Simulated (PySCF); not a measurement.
**C4H14N2OSi2: density, localisation and related maps**

```yaml
atoms:
  - { symbol: C, position_ang: [-4.1491, -0.0046, -0.5465] }
  - { symbol: C, position_ang: [-2.8271, -0.3809, 0.1133] }
  - { symbol: C, position_ang: [-1.7588, 0.6868, -0.0885] }
  - { symbol: Si, position_ang: [-0.1358, 0.2238, 0.7590] }
  - { symbol: N, position_ang: [0.7239, -1.0744, -0.0018] }
  - { symbol: Si, position_ang: [2.0904, -0.1247, -0.4770] }
  - { symbol: O, position_ang: [3.4343, -0.7184, 0.1872] }
  - { symbol: C, position_ang: [4.7416, -0.3066, -0.0578] }
  - { symbol: N, position_ang: [1.2666, 1.1698, 0.3277] }
  - { symbol: H, position_ang: [-4.0121, 0.1399, -1.6161] }
  - { symbol: H, position_ang: [-4.8918, -0.7857, -0.3978] }
  - { symbol: H, position_ang: [-4.5345, 0.9213, -0.1242] }
  - { symbol: H, position_ang: [-2.9865, -0.5334, 1.1829] }
  - { symbol: H, position_ang: [-2.4705, -1.3250, -0.3024] }
  - { symbol: H, position_ang: [-1.6001, 0.8351, -1.1573] }
  - { symbol: H, position_ang: [-2.1269, 1.6327, 0.3098] }
  - { symbol: H, position_ang: [-0.2693, 0.1162, 2.2149] }
  - { symbol: H, position_ang: [0.5924, -2.0663, 0.0134] }
  - { symbol: H, position_ang: [2.2405, 0.0649, -1.9180] }
  - { symbol: H, position_ang: [4.9459, 0.6425, 0.4431] }
  - { symbol: H, position_ang: [5.4175, -1.0701, 0.3296] }
  - { symbol: H, position_ang: [4.9181, -0.1794, -1.1286] }
  - { symbol: H, position_ang: [1.3865, 2.1636, 0.2799] }
```

Geometry: GFN2-xTB.

Theory: PBE0/pcSseg-1, SCF density, gas phase, non-relativistic in PySCF 2.14.0.

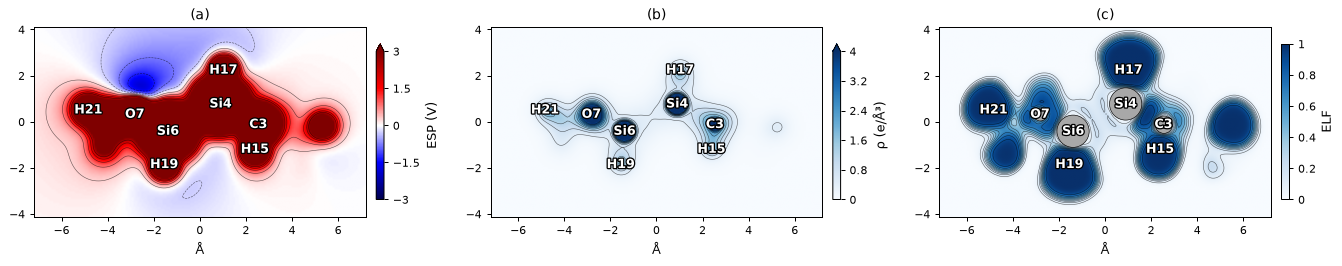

Figure 1. (a) molecular electrostatic potential; (b) total electron density; (c) electron localisation function on the plane of atoms C3, Si4 and H17. Grey discs cover the atomic cores in the ELF map.

**Describe what can be read from this map.**

- The plane passes through C, Si, O and H nuclei.
- Si–O (1.61 Å): ρ at the midpoint is about 1.2 e/Å³; the ELF peaks at about 0.85 between the atoms: a polar covalent bond.
- C–Si (1.89 Å): the density is about 0.96 e/Å³ at the midpoint; the ELF peaks at about 0.95 between the atoms, as expected for localised, covalent bonding.
- C–H (1.09 Å): ρ at the midpoint is about 2 e/Å³; the ELF climbs to about 1 towards the hydrogen, as it does in any bond to H; an ordinary covalent bond to hydrogen.
- The ELF also peaks beside O7, away from the bonds: lone-pair regions.
- In this plane, outside the dense part of the molecule, the potential is most negative (−1.8 V) near O7.

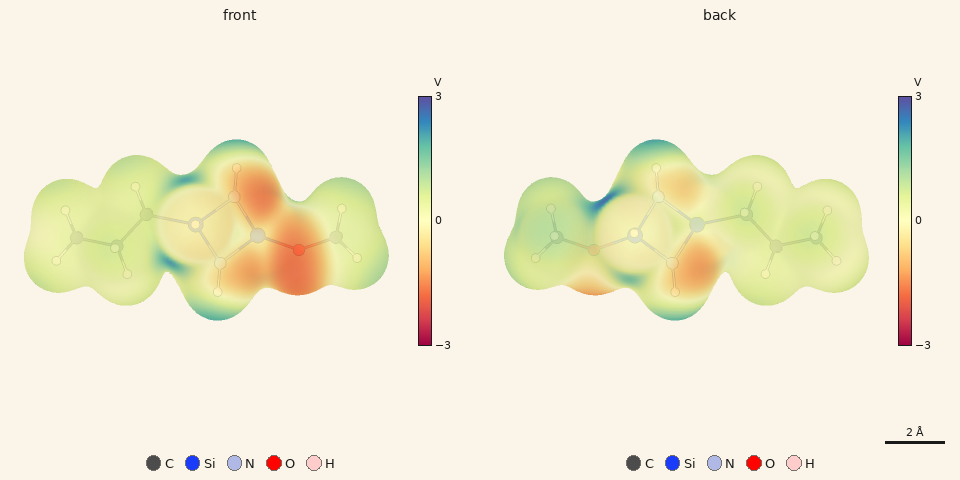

Figure 2. The electrostatic potential painted on the density surface at 0.004 e/bohr³, seen from the front and from behind; the colour scale runs from red (negative) to blue (positive).

**Which sites attract a positive test charge, and which a negative one?**

A positive charge is drawn to the negative regions and a negative charge to the positive ones. The most negative region (about −1.7 V) lies over O7, the most positive (about +2.3 V) over Si6. O7 is a likely acceptor of a hydrogen bond.

Time and hardware: the PBE0/pcSseg-1 NMR shielding run behind this (23 atoms in its input) took 2 min of wall time on one thread of Arm Neoverse N1, with a peak memory of 1 GiB. The host was shared, so the time is rough.
